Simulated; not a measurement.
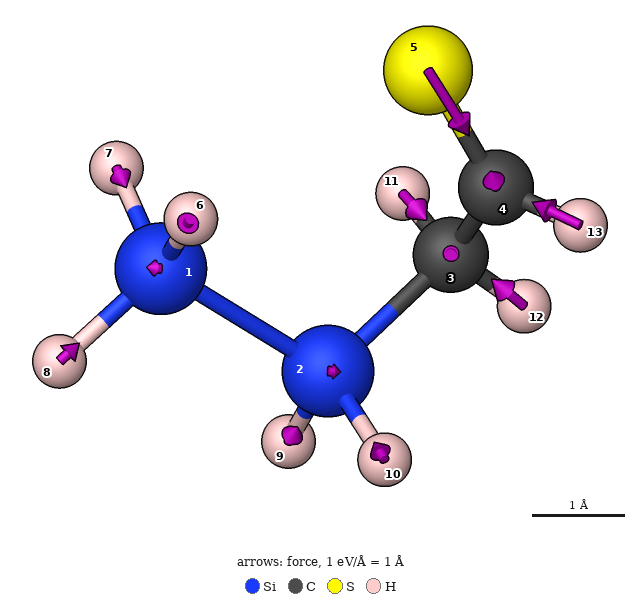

Starting geometry of C2H8SSi2 with the computed forces as purple arrows. The picture is a ball-and-stick view, seen at a tilt.

The start comes from PBE-D4/def2-SVP.

Theory: RKS PBE0-D4/def2-TZVP. (force threshold 0.005 eV/Å; at most 150 steps)

Question: What follows when this structure is relaxed?

Answer: It isn't relaxed: the largest force vector, on S5, is 0.96 eV/Å. The final displacements follow the starting forces only in part (cosine between the two patterns 0.32). The energy falls by 1.24 kcal/mol in 9 accepted moves (11 points after the start). Largest force component: 0.95 eV/Å at the start, 0.003 eV/Å at the end. The line search rejected the trial steps at points 2, 10 of the run, counted from 0. The forces were under the threshold at step 8 (counted from 0), but the run went on from there. The largest move after the best rigid fit is that of S5, 0.14 Å. Largest moves by element: S 0.14 Å, H 0.11 Å, C 0.03 Å, Si 0.03 Å. Near-neighbour distances that change, for instance: C4–S5 1.639 → 1.616 Å, Si2–C3 1.935 → 1.912 Å, Si1–H8 1.509 → 1.490 Å, Si1–H6 1.502 → 1.484 Å. Cost: 70 s on 4 threads of Arm Neoverse V1, on a shared host.
